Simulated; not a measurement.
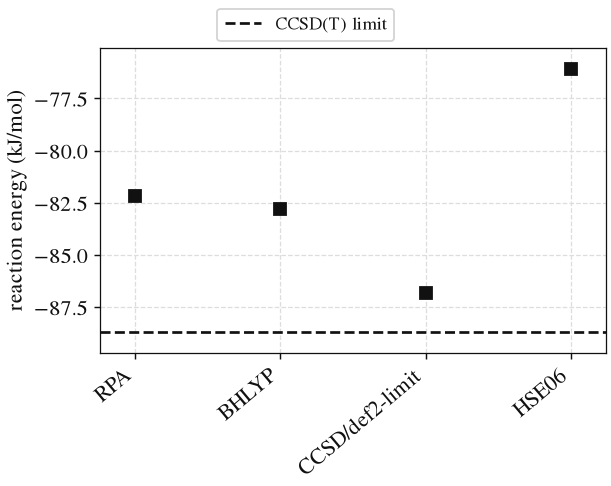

Electronic reaction energy of AlSiH₄OF (O[SiH](F)[AlH2]) + GeH₄S ([SH][GeH3]) → GeSiH₅SOF (O[SiH](F)[S][GeH3]) + AlH₃ ([AlH3]) (SMILES in brackets) at several levels (functionals in def2-TZVPP unless a basis is named), isolated molecules at PBE0-D4 triple-zeta geometries, minima by their frequencies, no zero-point or thermal terms. The line is frozen-core CCSD(T) at the basis limit (MP2 extrapolated from triple and quadruple zeta, plus CCSD(T) less MP2 in a smaller set). RPA holds a correlation term that converges slowly with the basis, so part of the distance to the limit is basis error.

Q: What do zero-point energy and temperature add?

A: Zero-point change −2.5 kJ/mol; at 298.15 K and 1 bar the CCSD(T) limit plus thermal terms gives an enthalpy of reaction of −91.0 and a free energy of −80.3 kJ/mol (harmonic PBE0-D4 modes, ideal gas).

Q: Give the values.

A:
| level | kJ/mol | less CCSD(T) limit |
| --- | --- | --- |
| RPA | −82.2 | 6.5 |
| BHLYP | −82.8 | 5.9 |
| CCSD/def2-limit | −86.8 | 1.8 |
| HSE06 | −76.1 | 12.6 |
| CCSD(T) limit | −88.7 | 0.0 |

Known limits of this run: no scalar relativity up to krypton; outer-core shells are correlated without core-valence functions, which makes the correlated values less sure; one conformer of each flexible molecule.
